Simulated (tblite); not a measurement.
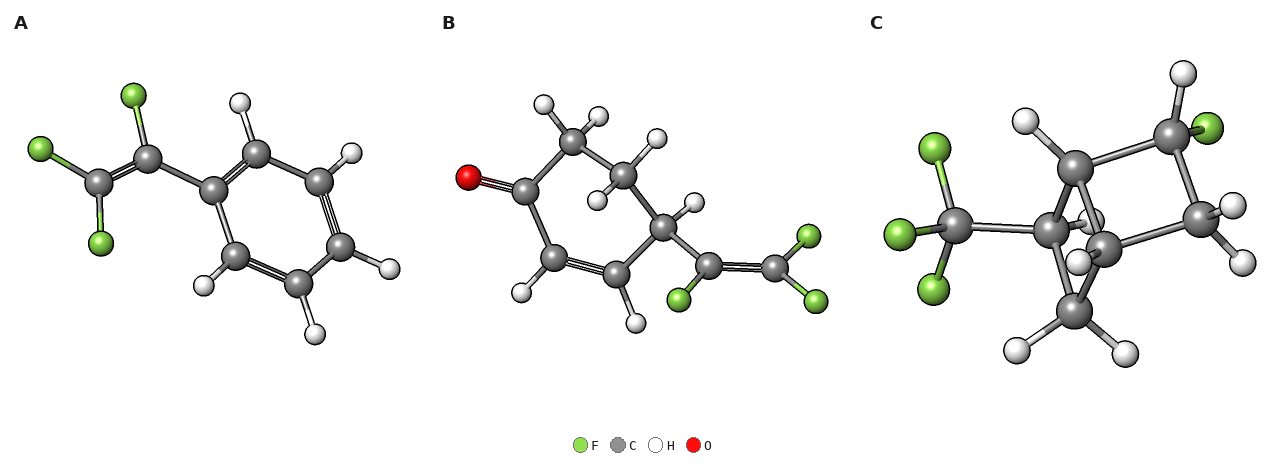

The picture comes from a calculation with tblite.

```xyz
19
charge 0, multiplicity 1
F     1.2164    2.1402   -0.5405
C     1.3671    1.1839    0.4309
C     2.0554   -0.1067   -0.0390
C     0.8127   -0.9168    0.3679
C    -0.1976   -1.1266   -0.7690
C    -0.8618    0.2222   -0.4259
C    -2.3162    0.1115   -0.0303
F    -2.5288   -0.8129    0.9210
F    -2.8035    1.2650    0.4523
F    -3.0964   -0.2313   -1.0679
C     0.0951    0.3921    0.7683
H     1.8323    1.6819    1.2854
H     2.2674   -0.1126   -1.1056
H     2.9616   -0.3495    0.5089
H     0.9667   -1.7389    1.0585
H     0.2262   -1.1919   -1.7681
H    -0.8605   -1.9739   -0.6066
H    -0.7822    1.0029   -1.1842
H    -0.3637    0.5707    1.7367
```

**Which panel shows the molecule in this file?**

C. The file holds C7H8F4, `F[C@@H]1C[C@@H]2C[C@@H](C(F)(F)F)[C@@H]21`.

Timing: 3 timed runs behind this (inputs of 16 to 19 atoms) took 0.63 to 0.91 s of wall time each, on 2 threads of Intel Xeon Platinum 8259CL or Intel Xeon Platinum 8488C. The hosts were shared, so the times are rough.
